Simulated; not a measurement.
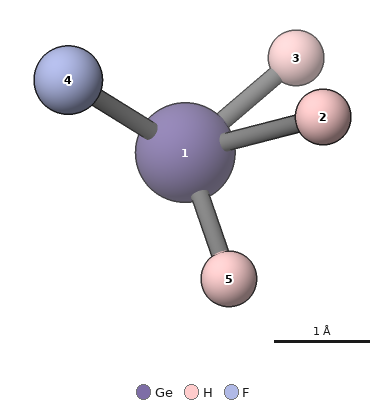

*The input geometry (ball-and-stick view, seen at a tilt; atoms are numbered from 1 in the order of the input). Sticks mark near contacts.*

Bond lengths as drawn: F–Ge 1.78 Å and Ge–H 1.56 to 1.80 Å.

**Molecular dynamics, with input and output: GeH3F (part 1 of 3)**

- system: GeH3F
- method: RKS BLYP-D4/def2-SVP

It belongs to a series of runs on one base structure; here: dynamics from the highest image of the converged band. Figures and captions count atoms from 1; the log counts them from 0 in places.

### Input
```yaml
crystal:
  periodic: [false, false, false]
  atoms:
    - { symbol: Ge, position_ang: [0.29553, -0.020823, -0.449834] }
    - { symbol: H, position_ang: [0.560252, -0.25394, 1.318651] }
    - { symbol: H, position_ang: [1.622376, 0.132781, 0.364996] }
    - { symbol: F, position_ang: [-0.671599, 1.467456, -0.374385] }
    - { symbol: H, position_ang: [-0.591958, -1.219375, 7.2e-05] }
basis:
  gaussian: { orbitals: def2-SVP }
hamiltonian:
  xc: blyp
  dispersion: d4
md:
  timestep: 0.5
  n_steps: 200
  ensemble: nve
  temperature: 100.0
  initial_velocities: maxwell_boltzmann
  seed: 11127
```

Machine: 1 thread of Arm Neoverse V2, 24 GiB of memory available, shared host.

Run as:
```bash
dft run input.yaml --threads 1 --pin off --max-ram 2048MiB --backend cpu --events-out ev --progress --plain --runs-dir out
```

### Log
```
Engine: dft, aarch64-unknown-linux-gnu
Functional definition: BLYP
  parameter beta = 0.0042
  parameter a = 0.04918
  parameter b = 0.132
  parameter c = 0.2533
  parameter d = 0.349
  exchange = b88_x(beta = beta)
  correlation = lyp_c(a = a, b = b, c = c, d = d)
673 factors; their error is unknown
mean field evaluation 1: about -59271.2637 eV, gradient 4.1e1 eV
mean field evaluation 2: about -59255.2885 eV, gradient 1.1e2 eV
mean field evaluation 4: about -59273.6397 eV, gradient 9.0e0 eV
mean field evaluation 8: about -59273.9395 eV, gradient 1.1e-1 eV
mean field evaluation 16: about -59273.8951 eV, gradient 1.8e-5 eV
mean field -59273.89514978 eV, -2178.2754694653 hartree, gradient 1.8e-5 eV, S^2 0.000000; 0 other end points of the search recorded, 0 dependent functions left out
the calculation of the forces begins
reference -59273.89540966 eV, -2178.2754790157 hartree; 22, 22 occupied and 39, 39 virtual orbitals, 673 factors
md step     0: t =     0.00 fs  T =   100.0 K  F+E_penalty+E_count = -59274.01622093 eV  E_kin = 0.038778 eV  conserved = -59273.97744293 eV  (26 SCF iters)
these checks for a lower state are left out or cut short: starts, cluster_reference, orbital_swaps, neighbouring_geometries, increment
673 factors; their error is unknown
mean field -59273.89485431 eV, -2178.2754586068 hartree, gradient 1.7e-5 eV, S^2 0.000000; 0 other end points of the search recorded, 0 dependent functions left out
the calculation of the forces begins
reference -59273.89511416 eV, -2178.2754681563 hartree; 22, 22 occupied and 39, 39 virtual orbitals, 673 factors
md step     1: t =     0.50 fs  T =    99.0 K  F+E_penalty+E_count = -59274.01582900 eV  E_kin = 0.038393 eV  conserved = -59273.97743608 eV  (28 SCF iters)
[... from here on the SCF iterations and repeated set-up lines of each step are left out, up to the last step ...]
md step     2: t =     1.00 fs  T =    96.9 K  F+E_penalty+E_count = -59274.01501387 eV  E_kin = 0.037592 eV  conserved = -59273.97742166 eV  (29 SCF iters)
md step     3: t =     1.50 fs  T =    94.4 K  F+E_penalty+E_count = -59274.01399858 eV  E_kin = 0.036596 eV  conserved = -59273.97740235 eV  (29 SCF iters)
md step     4: t =     2.00 fs  T =    92.1 K  F+E_penalty+E_count = -59274.01308724 eV  E_kin = 0.035707 eV  conserved = -59273.97738057 eV  (28 SCF iters)
md step     5: t =     2.50 fs  T =    90.9 K  F+E_penalty+E_count = -59274.01262544 eV  E_kin = 0.035267 eV  conserved = -59273.97735888 eV  (29 SCF iters)
md step     6: t =     3.00 fs  T =    91.9 K  F+E_penalty+E_count = -59274.01296024 eV  E_kin = 0.035621 eV  conserved = -59273.97733954 eV  (29 SCF iters)
md step     7: t =     3.50 fs  T =    95.6 K  F+E_penalty+E_count = -59274.01440492 eV  E_kin = 0.037081 eV  conserved = -59273.97732390 eV  (29 SCF iters)
md step     8: t =     4.00 fs  T =   102.9 K  F+E_penalty+E_count = -59274.01721316 eV  E_kin = 0.039900 eV  conserved = -59273.97731317 eV  (29 SCF iters)
md step     9: t =     4.50 fs  T =   114.1 K  F+E_penalty+E_count = -59274.02156197 eV  E_kin = 0.044254 eV  conserved = -59273.97730777 eV  (29 SCF iters)
md step    10: t =     5.00 fs  T =   129.6 K  F+E_penalty+E_count = -59274.02754614 eV  E_kin = 0.050239 eV  conserved = -59273.97730722 eV  (28 SCF iters)
md step    11: t =     5.50 fs  T =   149.2 K  F+E_penalty+E_count = -59274.03518450 eV  E_kin = 0.057874 eV  conserved = -59273.97731060 eV  (27 SCF iters)
md step    12: t =     6.00 fs  T =   173.1 K  F+E_penalty+E_count = -59274.04443607 eV  E_kin = 0.067120 eV  conserved = -59273.97731629 eV  (25 SCF iters)
md step    13: t =     6.50 fs  T =   200.9 K  F+E_penalty+E_count = -59274.05522623 eV  E_kin = 0.077904 eV  conserved = -59273.97732215 eV  (25 SCF iters)
md step    14: t =     7.00 fs  T =   232.5 K  F+E_penalty+E_count = -59274.06748126 eV  E_kin = 0.090155 eV  conserved = -59273.97732585 eV  (25 SCF iters)
md step    15: t =     7.50 fs  T =   267.8 K  F+E_penalty+E_count = -59274.08116847 eV  E_kin = 0.103844 eV  conserved = -59273.97732463 eV  (25 SCF iters)
md step    16: t =     8.00 fs  T =   306.9 K  F+E_penalty+E_count = -59274.09633975 eV  E_kin = 0.119024 eV  conserved = -59273.97731573 eV  (25 SCF iters)
md step    17: t =     8.50 fs  T =   350.4 K  F+E_penalty+E_count = -59274.11317421 eV  E_kin = 0.135877 eV  conserved = -59273.97729734 eV  (25 SCF iters, 3 dispersion substeps)
md step    18: t =     9.00 fs  T =   399.1 K  F+E_penalty+E_count = -59274.13201160 eV  E_kin = 0.154744 eV  conserved = -59273.97726791 eV  (25 SCF iters, 3 dispersion substeps)
md step    19: t =     9.50 fs  T =   454.2 K  F+E_penalty+E_count = -59274.15337349 eV  E_kin = 0.176146 eV  conserved = -59273.97722710 eV  (25 SCF iters, 3 dispersion substeps)
md step    20: t =    10.00 fs  T =   517.8 K  F+E_penalty+E_count = -59274.17796343 eV  E_kin = 0.200787 eV  conserved = -59273.97717669 eV  (25 SCF iters, 3 dispersion substeps)
md step    21: t =    10.50 fs  T =   591.9 K  F+E_penalty+E_count = -59274.20664018 eV  E_kin = 0.229520 eV  conserved = -59273.97712000 eV  (25 SCF iters, 3 dispersion substeps)
md step    22: t =    11.00 fs  T =   679.0 K  F+E_penalty+E_count = -59274.24036541 eV  E_kin = 0.263304 eV  conserved = -59273.97706183 eV  (25 SCF iters, 3 dispersion substeps)
md step    23: t =    11.50 fs  T =   781.7 K  F+E_penalty+E_count = -59274.28013018 eV  E_kin = 0.303122 eV  conserved = -59273.97700804 eV  (25 SCF iters, 3 dispersion substeps)
md step    24: t =    12.00 fs  T =   902.3 K  F+E_penalty+E_count = -59274.32686991 eV  E_kin = 0.349906 eV  conserved = -59273.97696426 eV  (24 SCF iters, 3 dispersion substeps)
md step    25: t =    12.50 fs  T =  1043.0 K  F+E_penalty+E_count = -59274.38138230 eV  E_kin = 0.404447 eV  conserved = -59273.97693495 eV  (24 SCF iters, 3 dispersion substeps)
md step    26: t =    13.00 fs  T =  1205.2 K  F+E_penalty+E_count = -59274.44426141 eV  E_kin = 0.467338 eV  conserved = -59273.97692378 eV  (24 SCF iters, 3 dispersion substeps)
md step    27: t =    13.50 fs  T =  1389.8 K  F+E_penalty+E_count = -59274.51585204 eV  E_kin = 0.538919 eV  conserved = -59273.97693318 eV  (24 SCF iters, 3 dispersion substeps)
md step    28: t =    14.00 fs  T =  1596.9 K  F+E_penalty+E_count = -59274.59622337 eV  E_kin = 0.619258 eV  conserved = -59273.97696512 eV  (24 SCF iters, 3 dispersion substeps)
md step    29: t =    14.50 fs  T =  1826.1 K  F+E_penalty+E_count = -59274.68514986 eV  E_kin = 0.708127 eV  conserved = -59273.97702280 eV  (24 SCF iters, 3 dispersion substeps)
md step    30: t =    15.00 fs  T =  2075.8 K  F+E_penalty+E_count = -59274.78208042 eV  E_kin = 0.804970 eV  conserved = -59273.97711039 eV  (24 SCF iters, 3 dispersion substeps)
md step    31: t =    15.50 fs  T =  2343.7 K  F+E_penalty+E_count = -59274.88608924 eV  E_kin = 0.908856 eV  conserved = -59273.97723351 eV  (24 SCF iters, 3 dispersion substeps)
md step    32: t =    16.00 fs  T =  2626.3 K  F+E_penalty+E_count = -59274.99581061 eV  E_kin = 1.018415 eV  conserved = -59273.97739593 eV  (24 SCF iters, 3 dispersion substeps)
md step    33: t =    16.50 fs  T =  2918.6 K  F+E_penalty+E_count = -59275.10938633 eV  E_kin = 1.131787 eV  conserved = -59273.97759893 eV  (23 SCF iters, 3 dispersion substeps)
md step    34: t =    17.00 fs  T =  3214.8 K  F+E_penalty+E_count = -59275.22445339 eV  E_kin = 1.246618 eV  conserved = -59273.97783575 eV  (24 SCF iters, 3 dispersion substeps)
md step    35: t =    17.50 fs  T =  3507.5 K  F+E_penalty+E_count = -59275.33822192 eV  E_kin = 1.360127 eV  conserved = -59273.97809448 eV  (24 SCF iters, 3 dispersion substeps)
md step    36: t =    18.00 fs  T =  3789.0 K  F+E_penalty+E_count = -59275.44764506 eV  E_kin = 1.469290 eV  conserved = -59273.97835495 eV  (24 SCF iters, 3 dispersion substeps)
md step    37: t =    18.50 fs  T =  4051.5 K  F+E_penalty+E_count = -59275.54968159 eV  E_kin = 1.571085 eV  conserved = -59273.97859631 eV  (24 SCF iters, 3 dispersion substeps)
md step    38: t =    19.00 fs  T =  4288.0 K  F+E_penalty+E_count = -59275.64158996 eV  E_kin = 1.662794 eV  conserved = -59273.97879646 eV  (24 SCF iters, 3 dispersion substeps)
md step    39: t =    19.50 fs  T =  4492.9 K  F+E_penalty+E_count = -59275.72120395 eV  E_kin = 1.742258 eV  conserved = -59273.97894576 eV  (24 SCF iters, 3 dispersion substeps)
md step    40: t =    20.00 fs  T =  4662.6 K  F+E_penalty+E_count = -59275.78708858 eV  E_kin = 1.808052 eV  conserved = -59273.97903676 eV  (25 SCF iters, 3 dispersion substeps)
md step    41: t =    20.50 fs  T =  4795.3 K  F+E_penalty+E_count = -59275.83859797 eV  E_kin = 1.859522 eV  conserved = -59273.97907623 eV  (22 SCF iters, 3 dispersion substeps)
md step    42: t =    21.00 fs  T =  4891.2 K  F+E_penalty+E_count = -59275.87577712 eV  E_kin = 1.896698 eV  conserved = -59273.97907863 eV  (24 SCF iters, 3 dispersion substeps)
md step    43: t =    21.50 fs  T =  4951.5 K  F+E_penalty+E_count = -59275.89915044 eV  E_kin = 1.920091 eV  conserved = -59273.97905898 eV  (23 SCF iters, 3 dispersion substeps)
md step    44: t =    22.00 fs  T =  4978.2 K  F+E_penalty+E_count = -59275.90948033 eV  E_kin = 1.930447 eV  conserved = -59273.97903287 eV  (23 SCF iters, 3 dispersion substeps)
md step    45: t =    22.50 fs  T =  4973.2 K  F+E_penalty+E_count = -59275.90753700 eV  E_kin = 1.928525 eV  conserved = -59273.97901186 eV  (23 SCF iters, 3 dispersion substeps)
md step    46: t =    23.00 fs  T =  4938.2 K  F+E_penalty+E_count = -59275.89393349 eV  E_kin = 1.914933 eV  conserved = -59273.97900006 eV  (23 SCF iters, 3 dispersion substeps)
md step    47: t =    23.50 fs  T =  4874.1 K  F+E_penalty+E_count = -59275.86906904 eV  E_kin = 1.890072 eV  conserved = -59273.97899694 eV  (24 SCF iters, 3 dispersion substeps)
md step    48: t =    24.00 fs  T =  4781.5 K  F+E_penalty+E_count = -59275.83315329 eV  E_kin = 1.854154 eV  conserved = -59273.97899893 eV  (24 SCF iters, 3 dispersion substeps)
md step    49: t =    24.50 fs  T =  4660.6 K  F+E_penalty+E_count = -59275.78628113 eV  E_kin = 1.807281 eV  conserved = -59273.97900039 eV  (24 SCF iters, 3 dispersion substeps)
md step    50: t =    25.00 fs  T =  4511.7 K  F+E_penalty+E_count = -59275.72853538 eV  E_kin = 1.749540 eV  conserved = -59273.97899569 eV  (24 SCF iters, 3 dispersion substeps)
md step    51: t =    25.50 fs  T =  4335.2 K  F+E_penalty+E_count = -59275.66008426 eV  E_kin = 1.681104 eV  conserved = -59273.97898052 eV  (24 SCF iters, 3 dispersion substeps)
md step    52: t =    26.00 fs  T =  4132.0 K  F+E_penalty+E_count = -59275.58126159 eV  E_kin = 1.602311 eV  conserved = -59273.97895077 eV  (24 SCF iters, 3 dispersion substeps)
md step    53: t =    26.50 fs  T =  3903.6 K  F+E_penalty+E_count = -59275.49263739 eV  E_kin = 1.513734 eV  conserved = -59273.97890312 eV  (24 SCF iters, 3 dispersion substeps)
md step    54: t =    27.00 fs  T =  3652.2 K  F+E_penalty+E_count = -59275.39508156 eV  E_kin = 1.416249 eV  conserved = -59273.97883251 eV  (24 SCF iters, 3 dispersion substeps)
md step    55: t =    27.50 fs  T =  3381.0 K  F+E_penalty+E_count = -59275.28983508 eV  E_kin = 1.311100 eV  conserved = -59273.97873496 eV  (24 SCF iters, 3 dispersion substeps)
md step    56: t =    28.00 fs  T =  3094.5 K  F+E_penalty+E_count = -59275.17857309 eV  E_kin = 1.199966 eV  conserved = -59273.97860692 eV  (24 SCF iters, 3 dispersion substeps)
md step    57: t =    28.50 fs  T =  2798.0 K  F+E_penalty+E_count = -59275.06345551 eV  E_kin = 1.085009 eV  conserved = -59273.97844602 eV  (26 SCF iters, 3 dispersion substeps)
md step    58: t =    29.00 fs  T =  2498.6 K  F+E_penalty+E_count = -59274.94715486 eV  E_kin = 0.968902 eV  conserved = -59273.97825331 eV  (26 SCF iters, 3 dispersion substeps)
md step    59: t =    29.50 fs  T =  2204.4 K  F+E_penalty+E_count = -59274.83283793 eV  E_kin = 0.854805 eV  conserved = -59273.97803300 eV  (26 SCF iters, 3 dispersion substeps)
md step    60: t =    30.00 fs  T =  1924.5 K  F+E_penalty+E_count = -59274.72409072 eV  E_kin = 0.746297 eV  conserved = -59273.97779346 eV  (25 SCF iters, 3 dispersion substeps)
md step    61: t =    30.50 fs  T =  1669.1 K  F+E_penalty+E_count = -59274.62478295 eV  E_kin = 0.647237 eV  conserved = -59273.97754601 eV  (25 SCF iters, 3 dispersion substeps)
md step    62: t =    31.00 fs  T =  1448.2 K  F+E_penalty+E_count = -59274.53889093 eV  E_kin = 0.561587 eV  conserved = -59273.97730429 eV  (26 SCF iters, 3 dispersion substeps)
md step    63: t =    31.50 fs  T =  1271.9 K  F+E_penalty+E_count = -59274.47030018 eV  E_kin = 0.493221 eV  conserved = -59273.97707893 eV  (26 SCF iters, 3 dispersion substeps)
md step    64: t =    32.00 fs  T =  1149.5 K  F+E_penalty+E_count = -59274.42263096 eV  E_kin = 0.445747 eV  conserved = -59273.97688359 eV  (26 SCF iters, 3 dispersion substeps)
md step    65: t =    32.50 fs  T =  1089.1 K  F+E_penalty+E_count = -59274.39906489 eV  E_kin = 0.422339 eV  conserved = -59273.97672567 eV  (26 SCF iters, 3 dispersion substeps)
md step    66: t =    33.00 fs  T =  1097.4 K  F+E_penalty+E_count = -59274.40218572 eV  E_kin = 0.425569 eV  conserved = -59273.97661691 eV  (26 SCF iters, 3 dispersion substeps)
md step    67: t =    33.50 fs  T =  1179.0 K  F+E_penalty+E_count = -59274.43376462 eV  E_kin = 0.457190 eV  conserved = -59273.97657463 eV  (26 SCF iters, 3 dispersion substeps)
md step    68: t =    34.00 fs  T =  1335.4 K  F+E_penalty+E_count = -59274.49446468 eV  E_kin = 0.517843 eV  conserved = -59273.97662168 eV  (26 SCF iters, 3 dispersion substeps)
md step    69: t =    34.50 fs  T =  1564.5 K  F+E_penalty+E_count = -59274.58347495 eV  E_kin = 0.606694 eV  conserved = -59273.97678060 eV  (26 SCF iters, 3 dispersion substeps)
md step    70: t =    35.00 fs  T =  1859.5 K  F+E_penalty+E_count = -59274.69815910 eV  E_kin = 0.721094 eV  conserved = -59273.97706464 eV  (24 SCF iters, 3 dispersion substeps)
md step    71: t =    35.50 fs  T =  2208.5 K  F+E_penalty+E_count = -59274.83386383 eV  E_kin = 0.856397 eV  conserved = -59273.97746675 eV  (24 SCF iters, 3 dispersion substeps)
md step    72: t =    36.00 fs  T =  2594.5 K  F+E_penalty+E_count = -59274.98404126 eV  E_kin = 1.006086 eV  conserved = -59273.97795549 eV  (24 SCF iters, 3 dispersion substeps)
md step    73: t =    36.50 fs  T =  2997.2 K  F+E_penalty+E_count = -59275.14074374 eV  E_kin = 1.162261 eV  conserved = -59273.97848318 eV  (25 SCF iters, 3 dispersion substeps)
md step    74: t =    37.00 fs  T =  3394.7 K  F+E_penalty+E_count = -59275.29537969 eV  E_kin = 1.316380 eV  conserved = -59273.97900016 eV  (23 SCF iters, 3 dispersion substeps)
md step    75: t =    37.50 fs  T =  3765.2 K  F+E_penalty+E_count = -59275.43953161 eV  E_kin = 1.460069 eV  conserved = -59273.97946229 eV  (23 SCF iters, 3 dispersion substeps)
md step    76: t =    38.00 fs  T =  4089.6 K  F+E_penalty+E_count = -59275.56569258 eV  E_kin = 1.585858 eV  conserved = -59273.97983412 eV  (23 SCF iters, 3 dispersion substeps)
md step    77: t =    38.50 fs  T =  4352.4 K  F+E_penalty+E_count = -59275.66786012 eV  E_kin = 1.687775 eV  conserved = -59273.98008497 eV  (23 SCF iters, 3 dispersion substeps)
md step    78: t =    39.00 fs  T =  4543.3 K  F+E_penalty+E_count = -59275.74199534 eV  E_kin = 1.761799 eV  conserved = -59273.98019626 eV  (24 SCF iters, 3 dispersion substeps)
md step    79: t =    39.50 fs  T =  4657.5 K  F+E_penalty+E_count = -59275.78627228 eV  E_kin = 1.806103 eV  conserved = -59273.98016938 eV  (23 SCF iters, 3 dispersion substeps)
md step    80: t =    40.00 fs  T =  4696.0 K  F+E_penalty+E_count = -59275.80104587 eV  E_kin = 1.821024 eV  conserved = -59273.98002236 eV  (23 SCF iters, 3 dispersion substeps)
md step    81: t =    40.50 fs  T =  4664.4 K  F+E_penalty+E_count = -59275.78855592 eV  E_kin = 1.808770 eV  conserved = -59273.97978543 eV  (24 SCF iters, 3 dispersion substeps)
md step    82: t =    41.00 fs  T =  4572.0 K  F+E_penalty+E_count = -59275.75243579 eV  E_kin = 1.772943 eV  conserved = -59273.97949278 eV  (24 SCF iters, 3 dispersion substeps)
md step    83: t =    41.50 fs  T =  4430.3 K  F+E_penalty+E_count = -59275.69713980 eV  E_kin = 1.717963 eV  conserved = -59273.97917676 eV  (23 SCF iters, 3 dispersion substeps)
md step    84: t =    42.00 fs  T =  4251.2 K  F+E_penalty+E_count = -59275.62740994 eV  E_kin = 1.648549 eV  conserved = -59273.97886120 eV  (23 SCF iters, 3 dispersion substeps)
md step    85: t =    42.50 fs  T =  4047.1 K  F+E_penalty+E_count = -59275.54793038 eV  E_kin = 1.569367 eV  conserved = -59273.97856291 eV  (23 SCF iters, 3 dispersion substeps)
md step    86: t =    43.00 fs  T =  3829.1 K  F+E_penalty+E_count = -59275.46315555 eV  E_kin = 1.484858 eV  conserved = -59273.97829787 eV  (24 SCF iters, 3 dispersion substeps)
md step    87: t =    43.50 fs  T =  3607.9 K  F+E_penalty+E_count = -59275.37713465 eV  E_kin = 1.399061 eV  conserved = -59273.97807357 eV  (24 SCF iters, 3 dispersion substeps)
md step    88: t =    44.00 fs  T =  3392.2 K  F+E_penalty+E_count = -59275.29332291 eV  E_kin = 1.315426 eV  conserved = -59273.97789696 eV  (24 SCF iters, 3 dispersion substeps)
```

Run time: the BLYP-D4/def2-SVP dynamics run behind this (5 atoms in its input) took 2.9 min of wall time on one thread of Arm Neoverse V2. The machine was shared, and the program was a development build.
